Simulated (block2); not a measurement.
**DMRG/STO-6G run of GeH3 (SMILES [GeH3])**

What is the energy change on altering one bond length of GeH3 at DMRG/STO-6G? 

The calculation is run with block2 0.5.4.

2 further runs of the same task are left out: 1 that didn't finish, 1 set aside as unsound or not needed.

### 1 The structure to begin with

GeH3: 4 atoms, total charge 0, spin state doublet. As SMILES, `[GeH3]`. The shape is that of a PBE0-D4/def2-TZVP optimisation.

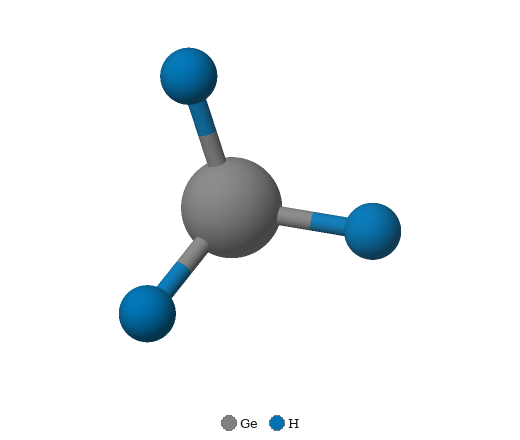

Viewed from a chosen angle; germanium grey, hydrogen blue.

### 2 The energy at DMRG/STO-6G

Contents of prepare.py:

```python
from pyscf import ao2mo, cc, dft, gto, mcscf, mp, scf
from pyscf.tools import fcidump

geom = "mol.xyz"
mol = gto.M(
    atom=geom,
    basis="sto-6g",
    charge=0,
    spin=1,
    verbose=3,
)
print("nao: %d" % (mol.nao))
mf = scf.ROHF(mol)
mf.conv_tol = 1e-10
mf.max_cycle = 200
mf.kernel()
if not mf.converged:
    mf = mf.newton().run(mf.mo_coeff, mf.mo_occ)
print(f"reference energy: {mf.e_tot:.10f}")
# MP2, CCSD and CCSD(T) with the same frozen core
ref = scf.UHF(mol).run(mf.make_rdm1(), conv_tol=1e-10)
pt = mp.MP2(ref, frozen=9).run()
mycc = cc.CCSD(ref, frozen=9)
mycc.max_cycle = 150
mycc.kernel()
print("MP2 total energy: %.10f" % (pt.e_tot))
if mycc.converged:
    print(f"CCSD total energy: {mycc.e_tot:.10f}")
    print("E(CCSD(T)): %.10f" % (mycc.e_tot + mycc.ccsd_t()))
# a few density functionals on the same geometry and basis
ks = dft.UKS(mol, xc="r2scan").set(conv_tol=1e-9, verbose=3).run(mf.make_rdm1())
if ks.converged:
    print(f"E(r2SCAN): {ks.e_tot:.8f}")
ks = dft.UKS(mol, xc="revpbe").set(conv_tol=1e-9, verbose=3).run(mf.make_rdm1())
if ks.converged:
    print("E(revPBE): %.8f" % (ks.e_tot))
ks = dft.UKS(mol, xc="m06l").set(conv_tol=1e-9, verbose=3).run(mf.make_rdm1())
if ks.converged:
    print("E(M06-L): %.8f" % (ks.e_tot))
ks = dft.UKS(mol, xc="tpss").set(conv_tol=1e-9, verbose=3).run(mf.make_rdm1())
if ks.converged:
    print(f"E(TPSS): {ks.e_tot:.8f}")
# FCIDUMP for the DMRG program
cas = mcscf.CASCI(mf, 12, 17)
h1, ecore = cas.get_h1eff()
fcidump.from_integrals("FCIDUMP", h1, cas.get_h2eff(), 12, 17, nuc=ecore, ms=1)
# FCI check
ci = mcscf.CASCI(mf, 12, (9, 8))
ci.fix_spin_(ss=0.75)
ci.fcisolver.conv_tol = 1e-10
ci.fcisolver.max_cycle = 200
ci.kernel()
print("exact diagonalisation: %.10f" % (ci.e_tot))
```

Contents of dmrg.conf:

```
sym c1
orbitals FCIDUMP
nelec 17
spin 1
irrep 1
occ 2 2 2 2 2 2 2 2 1 0 0 0
cbias 0.2
schedule
0 25 1E-09 1E-04
4 50 1E-09 1E-04
8 100 1E-09 1E-05
12 100 1E-10 0.0
end
maxiter 18
sweep_tol 1E-06
gaopt default
mem 2g
num_thrds 1
prefix ./tmp
outputlevel 1
onepdm
```

Started as:

```
$ python prepare.py && block2main dmrg.conf
```

Log:

```text
$ python prepare.py
nao: 21
converged SCF energy = -2065.97521674845
reference energy: -2065.9752167485
converged SCF energy = -2065.97587473069  <S^2> = 0.75408681  2S+1 = 2.0040826
E(UMP2) = -2066.00987871445  E_corr = -0.034003983764482
E(SCS-UMP2) = -2066.01610497024  E_corr = -0.0402302395488792
E(UCCSD) = -2066.028444579151  E_corr = -0.05256984846447805
MP2 total energy: -2066.0098787145
CCSD total energy: -2066.0284445792
UCCSD(T) correction = -0.000403111118298508
E(CCSD(T)): -2066.0288476903
converged SCF energy = -2067.45104620439  <S^2> = 0.75244745  2S+1 = 2.002446
E(r2SCAN): -2067.45104620

WARN: HOMO 0.0653748572957126 >= LUMO 0.0653748851066404

converged SCF energy = -2067.19479322718  <S^2> = 0.75160106  2S+1 = 2.0016004
E(revPBE): -2067.19479323
converged SCF energy = -2067.5265060301  <S^2> = 0.75283993  2S+1 = 2.0028379
E(M06-L): -2067.52650603

WARN: HOMO 0.0624399767251732 >= LUMO 0.062440120027817
[... 1 line left out ...]
converged SCF energy = -2067.38465384812  <S^2> = 0.7515202  2S+1 = 2.0015196
[... 39 lines left out ...]
integral sym error =            0
[... 54 lines left out ...]
Final canonical form =  LLLLLLLLLLLC 10
DMRG Energy = -2066.029043689751234
[... 17 lines left out ...]
Expectation | Direction = backward | BRA bond dimension =  100 | KET bond dimension =  100
Time elapsed =      0.107
NPDM Sorting | Nsites =    12 | Nmaxops =  2 | DotSite = 2 | SymbolFree = T | Compressed = T | LowMem = F | Mem = 1.12 KB
Ttotal =      0.000

DMRG OCC =   1.989 1.998 1.998 2.000 2.000 1.992 1.969 1.969 1.000 0.034 0.026 0.026
```

It took 36 s on 1 thread of Arm Neoverse N1, shared host; peak memory 0.19 GiB.

### 3 The distorted shape: the energy at DMRG/STO-6G

Contents of make_fcidump.py:

```python
from pyscf import ao2mo, cc, dft, gto, mcscf, mp, scf
from pyscf.tools import fcidump

mol = gto.M(atom="""
Ge     0.57602821    -0.61158907    -0.32405024
H      2.16415404    -0.16655857     2.07155557
H     -1.49775724    -2.59580150     0.14705849
H     -0.73094607     2.25293149    -1.45282144
""", basis="sto-6g", unit="bohr", charge=0, spin=1, verbose=3)
print("nao                            = %d" % (mol.nao))
mf = scf.ROHF(mol)
mf.conv_tol = 1e-10
mf.max_cycle = 200
mf.kernel()
if not mf.converged:
    mf = mf.newton().run(mf.mo_coeff, mf.mo_occ)
print("reference energy               = %.10f" % (mf.e_tot))
# MP2, CCSD and CCSD(T) with the same frozen core
ref = scf.UHF(mol).run(mf.make_rdm1(), conv_tol=1e-10)
pt = mp.MP2(ref, frozen=9).run()
mycc = cc.CCSD(ref, frozen=9)
mycc.max_cycle = 150
mycc.kernel()
print(f"MP2 total energy               = {pt.e_tot:.10f}")
if mycc.converged:
    print(f"E(CCSD)                        = {mycc.e_tot:.10f}")
    print("E(CCSD(T))                     = %.10f" % (mycc.e_tot + mycc.ccsd_t()))
# a few density functionals on the same geometry and basis
ks = dft.UKS(mol, xc="r2scan").set(conv_tol=1e-9, verbose=3).run(mf.make_rdm1())
if ks.converged:
    print(f"E(r2SCAN)                      = {ks.e_tot:.8f}")
ks = dft.UKS(mol, xc="revpbe").set(conv_tol=1e-9, verbose=3).run(mf.make_rdm1())
if ks.converged:
    print(f"E(revPBE)                      = {ks.e_tot:.8f}")
ks = dft.UKS(mol, xc="m06l").set(conv_tol=1e-9, verbose=3).run(mf.make_rdm1())
if ks.converged:
    print(f"E(M06-L)                       = {ks.e_tot:.8f}")
ks = dft.UKS(mol, xc="tpss").set(conv_tol=1e-9, verbose=3).run(mf.make_rdm1())
if ks.converged:
    print(f"E(TPSS)                        = {ks.e_tot:.8f}")
# CCSD natural orbitals
occ_no, mo = mcscf.addons.make_natural_orbitals(cc.CCSD(mf.to_uhf(), frozen=9).run())
mf.mo_coeff = mo
# write the integrals of the correlated orbitals
cas = mcscf.CASCI(mf, 12, 17)
h1, ecore = cas.get_h1eff()
fcidump.from_integrals("FCIDUMP", h1, cas.get_h2eff(), 12, 17, nuc=ecore, ms=1)
# exact diagonalisation in the same space
ci = mcscf.CASCI(mf, 12, (9, 8))
ci.fix_spin_(ss=0.75)
ci.fcisolver.conv_tol = 1e-10
ci.fcisolver.max_cycle = 200
ci.kernel()
print(f"exact diagonalisation          = {ci.e_tot:.10f}")
```

Contents of input.conf:

```
sym c1
orbitals FCIDUMP
nelec 17
spin 1
irrep 1
occ 2 2 2 2 2 2 2 2 1 0 0 0
cbias 0.3
schedule
0 25 1E-08 1E-04
3 50 1E-08 1E-04
7 100 1E-08 1E-05
9 100 1E-09 0.0
end
maxiter 15
sweep_tol 1E-06
fiedler
mem 2g
num_thrds 1
prefix ./tmp
outputlevel 1
onepdm
```

Started as:

```
$ python make_fcidump.py && block2main input.conf
```

Log:

```text
$ python make_fcidump.py
nao                            = 21
converged SCF energy = -2065.94456559094
reference energy               = -2065.9445655909
converged SCF energy = -2065.94510300582  <S^2> = 0.75448953  2S+1 = 2.0044845
E(UMP2) = -2065.98260355101  E_corr = -0.0375005451877245
E(SCS-UMP2) = -2065.98958139581  E_corr = -0.0444783899828703
E(UCCSD) = -2066.004626625886  E_corr = -0.05952362006286396
MP2 total energy               = -2065.9826035510
E(CCSD)                        = -2066.0046266259
UCCSD(T) correction = -0.000485583545406593
E(CCSD(T))                     = -2066.0051122094
converged SCF energy = -2067.42196379336  <S^2> = 0.75246141  2S+1 = 2.0024599
E(r2SCAN)                      = -2067.42196379

WARN: HOMO 0.0701502173759584 >= LUMO 0.0705427369204103

converged SCF energy = -2067.16833183713  <S^2> = 0.75157665  2S+1 = 2.001576
[... 1 line left out ...]
converged SCF energy = -2067.49788080447  <S^2> = 0.75314479  2S+1 = 2.0031423
[... 2 lines left out ...]
WARN: HOMO 0.067225764166074 >= LUMO 0.0676402099777175
[... 1 line left out ...]
converged SCF energy = -2067.35605329655  <S^2> = 0.75148767  2S+1 = 2.0014871
[... 40 lines left out ...]
integral sym error =            0
[... 45 lines left out ...]
Final canonical form =  CRRRRRRRRRRR 0
DMRG Energy = -2066.005383009543038
[... 17 lines left out ...]
Expectation | Direction =  forward | BRA bond dimension =  100 | KET bond dimension =  100
Time elapsed =      0.087
NPDM Sorting | Nsites =    12 | Nmaxops =  2 | DotSite = 2 | SymbolFree = T | Compressed = T | LowMem = F | Mem = 1.12 KB
Ttotal =      0.000

DMRG OCC =   2.000 2.000 2.000 2.000 1.999 1.980 1.967 1.947 1.000 0.052 0.030 0.026
```

Wall time 32 s (1 thread of Arm Neoverse N1, shared host); peak memory 0.2 GiB.

### 4 Outcome

At DMRG/STO-6G, 9 core orbitals frozen:

| quantity | value |
| --- | --- |
| run 1, DMRG/STO-6G: total energy | -2066.02904 Eh |
| distorted shape: total energy | -2066.00538 Eh |
| energy change with the Ge1–H4 bond stretched from 1.539 to 1.770 Å | 0.644 eV |

In words: With the Ge1–H4 bond stretched from 1.539 to 1.770 Å the energy rises by 0.64 eV (14.8 kcal/mol). The first shape isn't relaxed at this level, so the change isn't measured from a minimum. The minimal basis adds a large error of its own.
